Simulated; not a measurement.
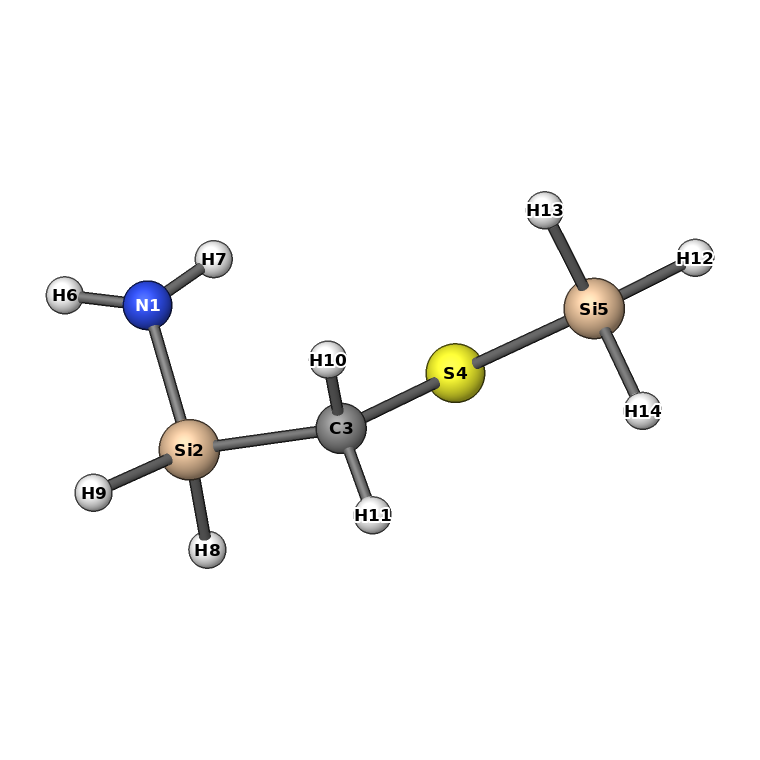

The questions are on Mulliken charges. The geometry was computed by an optimisation with PBE-D4/def2-SVP. No frequency run is at hand to confirm it as a minimum. Level of theory: RKS PBE-D4/def2-SVP.

List the Mulliken charges.

```csv
atom,value (e)
N1,−0.35
Si2,0.46
C3,−0.33
S4,−0.23
Si5,0.29
H6,0.13
H7,0.13
H8,−0.08
H9,−0.08
H10,0.10
H11,0.10
H12,−0.04
H13,−0.05
H14,−0.05
```

Mulliken values depend strongly on the basis set and can even reverse the polarity of a bond.

Time and hardware: the run behind this (14 atoms in its input) took 29 s of wall time on 2 threads of AMD EPYC 7R13. The host was shared with other jobs. The program was a development build.
